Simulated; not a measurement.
# Tc of Pt-Al-Pt stack of (100) layers from its phonons

Aim: the phonon-mediated transition temperature of Pt-Al-Pt stack of (100) layers at ambient pressure, over a range of μ*. The cell shown first is a relaxed one, from steps not shown here.

Calculated with an electronic-structure code; DFT PBEsol, scalar-relativistic, plane waves, PAW; PAW set soft_1.

### 1. The cell after earlier relaxation steps

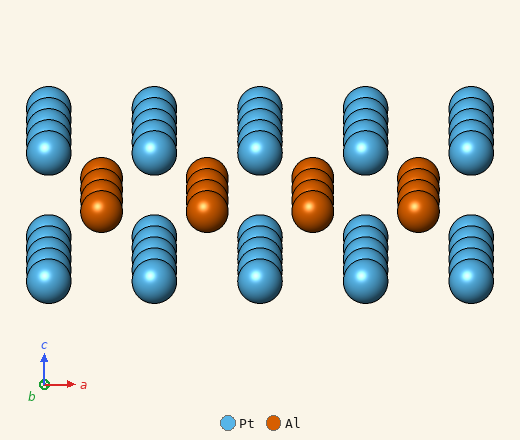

Start, viewed nearly edge on; platinum blue, aluminium orange. 4×4×1 cells are drawn. Some periodic images of atoms are drawn too.

The cell holds 3 atoms: 2 Pt and 1 Al. Cell: a = 2.743 Å, b = 2.743 Å, c = 31.900 Å, α = 90.0°, β = 90.0°, γ = 90.0°. Vacuum lies along c.

### 2. Resistivity: q 3×3×1, k 9×9×1, scattering 12×12×1

The run that gives the couplings also evaluates McMillan's and Allen and Dynes's formulas and, where asked, the Eliashberg equations, over a range of μ*.

The input, input.yaml:

```yaml
crystal:
  lattice:
    - [2.743464242, 0.0, 0.0]
    - [0.0, 2.743464242, 0.0]
    - [0.0, 0.0, 31.9000003]
  atoms:
    - { symbol: Pt, position: [0.0, 0.0, 0.183396524] }
    - { symbol: Al, position: [0.5, 0.5, 0.2358934147] }
    - { symbol: Pt, position: [0.0, 0.0, 0.2883903054] }
  periodic: [true, true, false]
kpoints:
  mp_grid: { grid: [9, 9, 1] }
hamiltonian:
  xc: pbesol
  pseudopotentials: { kind: paw, paw: { folder: soft_1 }, xc_functional: pbe }
scf:
  occupations: { method: methfessel_paxton, width: 0.2 }
output:
  eigenvalues: true
phonons:
  method: dfpt
  qmesh: [3, 3, 1]
  temperatures: { t_max: 1000, t_step: 50 }
  qpath:
    path: [[0.0, 0.0, 0.0], [0.0, 0.5, 0.0], [0.5, 0.5, 0.0], [0.0, 0.0, 0.0]]
    npoints: 10
  electrical_resistivity:
    mesh: [12, 12, 1]
    temperatures: [20.0, 50.0, 77.0, 100.0, 150.0, 200.0, 300.0, 400.0, 600.0, 800.0]
  superconductivity: { mesh: [12, 12, 1] }
```

Started as:

```
$ dft run input.yaml --threads 4 --pin off --max-ram 12288MiB --backend cpu --events-out ev --progress --plain --runs-dir out
```

Numbers of over 12 decimals in the logs are rounded to 6 here.

The program printed:

```text
Warning: crystal.symmetry: narrowed to the stabiliser of the run's FFT grids — unitary ops 16 → 8. A phonons.method: dfpt run fills in the rows of the dynamical matrix that it does not solve by its symmetry operations, which is exact only for operations that map its FFT grids onto themselves: filled in by any other, the frequencies could depend on the order in which like atoms are typed, or, by more than the grids' own error, on where the crystal sits among the grids' points. Excluded: 8 operations. The run can therefore solve more perturbations, solve them on more k-points, or both, and cost more. [rest of the remark cut]
Engine: dft, aarch64-unknown-linux-gnu
Pseudopotentials: kind: paw
Pseudopotential: Pt, paw, valence charge 18, recommended cutoff 420 eV (normal), soft_1/Pt.paw
Pseudopotential: Al, paw, valence charge 3, recommended cutoff 420 eV (normal), soft_1/Al.paw
Functional definition: PBEsol
  exchange = pbesol_x
  correlation = pbesol_c
Crystal: 3 atoms, lattice volume = 240.098 Å³
Basis set: ecut = 420 eV, 4783 PW (Γ), exchange–correlation on 40×40×432 points (8 copies of the dense FFT grid, shifted against one another)
Bands: 24, of which v1, the nominal top of the filled ones, is band 20 counted from 1 (19 counted from 0)
Symmetry: 16 space group operations
k-points: 15 of 81 (irreducible under 8 space group operations)
Non-local potential: Pt, projectors of the file, l = 0: 3, l = 1: 2, l = 2: 2, l = 3: 1
Non-local potential: Al, projectors of the file, l = 0: 2, l = 1: 2, l = 2: 1
PAW form: soft (Blöchl's): semilocal exchange-correlation on the pseudo side does not see the compensation charge
PAW frozen core: Pt, regenerated for the run's functional, and the local potential with it (the file was generated under x = pbe(κ = 0.804, μ = 0.219515), c = pbe(β = 0.066725))
PAW frozen core: Al, regenerated for the run's functional, and the local potential with it (the file was generated under x = pbe(κ = 0.804, μ = 0.219515), c = pbe(β = 0.066725))
PAW one-centre angular grid: Pt, 590 points (default); XC on 64 Gauss nodes
PAW one-centre angular grid: Al, 110 points (default); XC on 64 Gauss nodes
Initial density: superposition of atomic densities (neutral atoms: chi_scale 0, normalization atom)
Initial wavefunctions: pseudopotential atomic-orbital guess
Functional: x = pbesol(κ = 0.804, μ = 0.123457), c = pbesol(β = 0.046)
SCF iter   1: F=—  HF=-25298.085097 eV  |F-HF|=—  |Δ(HF+E_count)|=         —  Δρ=4.15e-2  dr2=9.00e0  ethr=3.10e-3  ⟨swp⟩=13.4  Hψ=3025  notcnv=0
preconditioner: auto → LDOS  [metal: Δε(μ)=0.061 eV  Ē_g=7.579 eV  σ=0.200 eV  W_gap=0.25  n_scr=20 (ndim 8)  ℏωp=11.5 eV  f_vac=0.762  D(μ)=1.58/eV (n_scr^D=10)  β→1.0]
SCF iter   2: F=—  HF=-25298.773088 eV  |F-HF|=—  |Δ(HF+E_count)|=   6.88e-1  S|Δr|=    0.00e0  Δρ=4.42e-2  dr2=1.31e1  ethr=3.10e-3  ⟨swp⟩=4.9  Hψ=1270  notcnv=0  defer=2
SCF iter   3: F=—  HF=-25296.376717 eV  |F-HF|=—  |Δ(HF+E_count)|=    2.40e0  S|Δr|=    0.00e0  Δρ=6.66e-3  dr2=2.06e-1  ethr=3.10e-3  ⟨swp⟩=4.1  Hψ=1136  notcnv=0  defer=4
SCF iter   4: F=—  HF=-25296.347856 eV  |F-HF|=—  |Δ(HF+E_count)|=   2.89e-2  S|Δr|=    0.00e0  Δρ=1.27e-3  dr2=5.08e-3  ethr=5.29e-4  ⟨swp⟩=3.3  Hψ=878  notcnv=0  defer=4
SCF iter   5: F=—  HF=-25296.346911 eV  |F-HF|=—  |Δ(HF+E_count)|=   9.45e-4  S|Δr|=    0.00e0  Δρ=4.80e-4  dr2=2.57e-4  ethr=1.30e-5  ⟨swp⟩=4.1  Hψ=929  notcnv=0  defer=4
SCF iter   6: F=—  HF=-25296.347015 eV  |F-HF|=—  |Δ(HF+E_count)|=   1.04e-4  S|Δr|=    0.00e0  Δρ=1.08e-4  dr2=4.39e-5  ethr=6.58e-7  ⟨swp⟩=3.3  Hψ=770  notcnv=0  defer=4
SCF iter   7: F=—  HF=-25296.347019 eV  |F-HF|=—  |Δ(HF+E_count)|=   4.12e-6  S|Δr|=    0.00e0  Δρ=4.35e-5  dr2=4.68e-6  ethr=1.13e-7  ⟨swp⟩=2.9  Hψ=669  notcnv=0  defer=4
SCF iter   8: F=—  HF=-25296.347029 eV  |F-HF|=—  |Δ(HF+E_count)|=   1.05e-5  S|Δr|=    0.00e0  Δρ=7.26e-6  dr2=2.21e-7  ethr=1.20e-8  ⟨swp⟩=3.4  Hψ=750  notcnv=0  defer=4
SCF iter   9: F=—  HF=-25296.347010 eV  |F-HF|=—  |Δ(HF+E_count)|=   1.96e-5  S|Δr|=    0.00e0  Δρ=1.59e-6  dr2=2.97e-9  ethr=5.68e-10  ⟨swp⟩=3.3  Hψ=828  notcnv=0  defer=4
SCF iter  10: F=—  HF=-25296.347010 eV  |F-HF|=—  |Δ(HF+E_count)|=   8.40e-9  S|Δr|=    0.00e0  Δρ=2.82e-7  dr2=1.21e-10  ethr=7.61e-12  ⟨swp⟩=4.2  Hψ=955  notcnv=0  defer=4
[...]
SCF 1 converged in 11 iterations: F = -25296.347010 eV  dr2 = 2.88e-12
  greatest PAW one-centre occupation: 1.000 electrons in one spin orbital (limit 2), on the Pt atom at site 2 (counted from 0), in its partial waves of l = 0
phonons: the bands overlap, so this run is a metal and interpolates without the dipole-dipole term. If the crystal is really an insulator or semiconductor, its LO-TO splitting is missing
NSCF: frozen V_eff on 15 k-points
NSCF: frozen V_eff on 25 k-points
DFPT response loops at q = (0, 0, 0) (fractional): preconditioner auto → none (partly filled bands, converged f_vac=0.765); β = 0.50; Broyden in place of MSR1
NSCF: frozen V_eff on 90 k-points
DFPT response loops at q = (0, 0.333333, 0) (fractional): mixed as the last ones told, above
NSCF: frozen V_eff on 162 k-points
DFPT response loops at q = (0.333333, 0.333333, 0) (fractional): mixed as the last ones told, above
k-points: 15 of 81
[...]
SCF iter   2: F=—  HF=-25298.773088 eV  |F-HF|=—  |Δ(HF+E_count)|=   6.88e-1  S|Δr|=    0.00e0  Δρ=4.42e-2  dr2=1.31e1  ethr=3.10e-3  ⟨swp⟩=4.9  Hψ=1270  notcnv=0  defer=2
SCF iter   3: F=—  HF=-25296.376717 eV  |F-HF|=—  |Δ(HF+E_count)|=    2.40e0  S|Δr|=    0.00e0  Δρ=6.66e-3  dr2=2.06e-1  ethr=3.10e-3  ⟨swp⟩=4.1  Hψ=1136  notcnv=0  defer=4
SCF iter   4: F=—  HF=-25296.347856 eV  |F-HF|=—  |Δ(HF+E_count)|=   2.89e-2  S|Δr|=    0.00e0  Δρ=1.27e-3  dr2=5.08e-3  ethr=5.29e-4  ⟨swp⟩=3.3  Hψ=878  notcnv=0  defer=4
SCF iter   5: F=—  HF=-25296.346911 eV  |F-HF|=—  |Δ(HF+E_count)|=   9.45e-4  S|Δr|=    0.00e0  Δρ=4.80e-4  dr2=2.57e-4  ethr=1.30e-5  ⟨swp⟩=4.1  Hψ=929  notcnv=0  defer=4
SCF iter   6: F=—  HF=-25296.347015 eV  |F-HF|=—  |Δ(HF+E_count)|=   1.04e-4  S|Δr|=    0.00e0  Δρ=1.08e-4  dr2=4.39e-5  ethr=6.58e-7  ⟨swp⟩=3.3  Hψ=770  notcnv=0  defer=4
SCF iter   7: F=—  HF=-25296.347019 eV  |F-HF|=—  |Δ(HF+E_count)|=   4.12e-6  S|Δr|=    0.00e0  Δρ=4.35e-5  dr2=4.68e-6  ethr=1.13e-7  ⟨swp⟩=2.9  Hψ=669  notcnv=0  defer=4
SCF iter   8: F=—  HF=-25296.347029 eV  |F-HF|=—  |Δ(HF+E_count)|=   1.05e-5  S|Δr|=    0.00e0  Δρ=7.26e-6  dr2=2.21e-7  ethr=1.20e-8  ⟨swp⟩=3.4  Hψ=750  notcnv=0  defer=4
SCF iter   9: F=—  HF=-25296.347010 eV  |F-HF|=—  |Δ(HF+E_count)|=   1.96e-5  S|Δr|=    0.00e0  Δρ=1.59e-6  dr2=2.97e-9  ethr=5.68e-10  ⟨swp⟩=3.3  Hψ=828  notcnv=0  defer=4
[...]
sum rule: each row above includes the acoustic sum rule's correction from the zone centre's row sums; it moved no ω² by more than (0.35 cm⁻¹)²
  mesh force constants: q→R imaginary residual 0.00e0; ASR residual 3.069e-5 → 0.000e0 eV/Å²; symmetrization residual 3.553e-15 eV/Å²
  interpolated dispersion: 31 rows × 9 modes
  density of states and harmonic sums: on the 24×24×1 q-mesh, interpolated from the force constants of a 3×3×1 supercell (no non-analytic term)
  largest difference from the sums on the solved wave vectors: F 7.93e-2 eV, S 1.08e-4 and C_V 2.83e-5 eV/K
  zero-point energy: 0.100583 eV/cell   skipped modes (ω ≤ 0): 3   left out of the sums: 5.79e-4 of the cell's modes: C_V's classical limit lies that fraction below 3 k_B per atom; for a crystal, a wire or a layer, F and S can be off by more, and a phonons.interpolated_qmesh denser along its periods is the remedy for the sampling
--- Electrical resistivity: potentials and phonons of a 3×3×1 supercell ---
  scattering by harmonic phonons alone, with no dipole-dipole term; scattering by other electrons, impurities, surfaces and spin disorder is left out, and so is spin–orbit coupling
  the resistivity is that of a variational response, whose dependence on the energy is improved iteratively
  tensors lie in the sheet's plane, the Hall coefficient along its normal; that, the resistivity and the plasma energy are of the whole cell, vacuum included; the cell is 31.900 Å high
  at the Fermi level of each mesh (of a tensor half of its trace):
           mesh   spin    states/(eV spin)  plasma energy (eV)         λ      λ_tr    ħω_log (meV)
        12×12×1                     0.4767              3.9194    0.2015    0.1664           9.696
          6×6×1                     0.3871              2.6816    0.1700    0.1521           9.673
          3×3×1                    21.7998              4.6159    1.9837   16.6951          14.662
  resistivity on the deck's mesh, µΩ·cm:
     T (K)       trace/2  mesh converged            xx            yy            zz    lowest order   relaxation time
     20.00     6.9590e-2              no     6.9590e-2     6.9590e-2      0.0000e0       1.3027e-1         1.1845e-1
     50.00     9.6034e-1              no     9.6034e-1     9.6034e-1      0.0000e0        1.2249e0          1.3160e0
     77.00      2.1253e0              no      2.1253e0      2.1253e0      0.0000e0        2.4733e0          2.7643e0
    100.00      3.1338e0              no      3.1338e0      3.1338e0      0.0000e0        3.5455e0          4.0109e0
    150.00      5.2928e0              no      5.2928e0      5.2928e0      0.0000e0        5.8601e0          6.7196e0
    200.00      7.4105e0              no      7.4105e0      7.4105e0      0.0000e0        8.1447e0          9.4139e0
    300.00      1.1550e1              no      1.1550e1      1.1550e1      0.0000e0        1.2630e1          1.4715e1
    400.00      1.5613e1              no      1.5613e1      1.5613e1      0.0000e0        1.7040e1          1.9925e1
    600.00      2.3656e1              no      2.3656e1      2.3656e1      0.0000e0        2.5796e1          3.0236e1
    800.00      3.1737e1              no      3.1737e1      3.1737e1      0.0000e0        3.4660e1          4.0559e1
  sheet resistance at 20 K: 0.2181 Ω
  mean free path at 20 K (of a tensor half of its trace): 6544 nm by what each carries, 4806 by the Fermi surface alone
  sheet resistance at 50 K: 3.010 Ω
  mean free path at 50 K (of a tensor half of its trace): 409 nm by what each carries, 348 by the Fermi surface alone
  sheet resistance at 77 K: 6.662 Ω
  mean free path at 77 K (of a tensor half of its trace): 177 nm by what each carries, 157 by the Fermi surface alone
  sheet resistance at 100 K: 9.824 Ω
  mean free path at 100 K (of a tensor half of its trace): 118 nm by what each carries, 107 by the Fermi surface alone
  sheet resistance at 150 K: 16.59 Ω
  mean free path at 150 K (of a tensor half of its trace): 69.0 nm by what each carries, 63.2 by the Fermi surface alone
  sheet resistance at 200 K: 23.23 Ω
  mean free path at 200 K (of a tensor half of its trace): 49.0 nm by what each carries, 45.1 by the Fermi surface alone
  sheet resistance at 300 K: 36.21 Ω
  mean free path at 300 K (of a tensor half of its trace): 31.3 nm by what each carries, 29.0 by the Fermi surface alone
  sheet resistance at 400 K: 48.94 Ω
  mean free path at 400 K (of a tensor half of its trace): 23.1 nm by what each carries, 21.4 by the Fermi surface alone
  sheet resistance at 600 K: 74.16 Ω
  mean free path at 600 K (of a tensor half of its trace): 15.3 nm by what each carries, 14.1 by the Fermi surface alone
  sheet resistance at 800 K: 99.49 Ω
  mean free path at 800 K (of a tensor half of its trace): 11.4 nm by what each carries, 10.5 by the Fermi surface alone
  the resistivity times a path that all electrons share, by the Fermi surface of the deck's mesh alone (half of the trace): 3.345e-15 Ω·m²
  not converged in the mesh (λ; λ_tr; the resistivity at 20 K by 44.64 %; the resistivity at 50 K by 60.55 %; the resistivity at 77 K by 72.97 %; the resistivity at 100 K by 78.44 %; the resistivity at 150 K by 83.44 %; the resistivity at 200 K by 85.32 %; the resistivity at 300 K by 86.80 %; the resistivity at 400 K by 87.41 %; the resistivity at 600 K by 88.02 %; the resistivity at 800 K by 88.40 %): between neighb [...]
  vibrations of 9 cells: unjudged by the run; compare a larger repeat
  the changes of the potential over all sites missed a rigid shift's by 1.02 % (the site terms' by 0.01 %)
--- Superconductivity: potentials and phonons of a 3×3×1 supercell ---
           mesh         λ    ħω_log (meV)  μ* declared at (meV)
        12×12×1    0.2015           9.696               17.066
          6×6×1    0.1700           9.673               16.687
          3×3×1    1.9837          14.662               15.548
  λ by the species' shares of the modes' patterns: Pt 0.1787, Al 0.0228
  with the Fermi level up to 56.1 meV (the hardest mode) off, states and modes as they are: density of states 0.4758 to 0.4814 /eV of one spin and cell, λ 0.2015 to 0.2023
  transition temperature on the deck's mesh (K), isotropic and anisotropic, restricted to the Fermi surface (FSR) and over the full bandwidth (FBW), and the last with the density of states resolved in a narrower window:
        μ*   McMillan   Allen–Dynes      iso. FSR      iso. FBW    aniso. FSR    aniso. FBW  narrow window
      0.08      0.001         0.001    none_found    none_found    none_found    none_found     none_found
      0.10      0.000         0.000    none_found    none_found    none_found    none_found     none_found
      0.12      0.000         0.000    none_found    none_found    none_found    none_found     none_found
      0.13      0.000         0.000    none_found    none_found    none_found    none_found     none_found
      0.14      0.000         0.000    none_found    none_found    none_found    none_found     none_found
      0.16      0.000         0.000    none_found    none_found    none_found    none_found     none_found
      0.20          -             -    none_found    none_found    none_found    none_found     none_found
  none_found: no transition down to 0.1 K
  isotope coefficients −∂ln Tc/∂ln M under μ* = 0.13, the force constants as they are, of the isotropic transitions restricted to the Fermi surface and over the full bandwidth: Pt - and -, Al - and -
  not converged in the mesh (λ): between neighbouring meshes, the two finest first, λ moves by 15.67 % and 1067.15 % and the anisotropic transition temperature over the full bandwidth at μ* = 0.13 by nothing (neither mesh has one) and (not known); converged means that the two finest part by at most 2.00 % and 5.00 %
  vibrations of 9 cells: unjudged by the run; compare a larger repeat
  the changes of the potential over all sites missed a rigid shift's by 1.02 % (the site terms' by 0.01 %)
[key lines of the parts left out:]
SCF converged after 11 iterations
Free energy (F): -25296.347010 eV
Fermi energy:    -5.304596 eV
```

Elapsed: 4.3 min, on 4 threads of Arm Neoverse V1, shared host; peak memory 3.6 GiB.

In the SCF lines HF is the Harris–Foulkes energy and dr2 the Hartree energy of the density residual, in eV; the loop may stop once dr2 is under the threshold and the program's other checks hold. Hψ counts applications of the Hamiltonian.

Numbers from this step:

* metallic on mesh: yes
* gap on the k-mesh: 0 eV
* zero point energy: 0.1006 eV/cell
* share of imaginary modes in the plain interpolation between solved wavevectors: 0
* highest frequency, solved or plainly interpolated: 452.4 cm⁻¹
* cell height: 31.9 Å
* sheet resistance 300K: 36.21 Ω/square, mean in the plane
* resistivity at 300 K: 11.55 μΩ cm, mean of the axes, of the whole cell with its vacuum
* coupling constant λ: 0.2015
* density of states at the Fermi level: 0.4767 states/eV a spin and cell
* log mean phonon energy ħω_log: 9.696 meV
* transport coupling constant λ_tr: 0.1664, 0.1664, 0 (xx, yy, zz)
* Drude plasma energy: 3.919, 3.919, 0 eV (xx, yy, zz), of the whole cell with its vacuum
* second-moment phonon energy ħω₂: 17.07 meV

An empty cell: under 1 mK by a formula, or no transition down to the floor of the Eliashberg search. Transition temperatures:

| μ* | McMillan Tc (K) | Allen–Dynes Tc (K) |
| --- | --- | --- |
| 0.08 | 0.00128 | 0.00129 |
| 0.1 | - | - |
| 0.12 | - | - |
| 0.13 | - | - |
| 0.14 | - | - |
| 0.16 | - | - |
| 0.2 | - | - |

(Part 1 of 2 ends here.)

[Logs are printed without paths, hosts, clocks, repeated set-up lines and the standing remarks that a program may print on its own settings, such as how far it seeks lower states.]

[Hosts, paths, dates, database ids (printed as entryN), source tags and the programs' standing remarks are cut or masked in the printed files.]
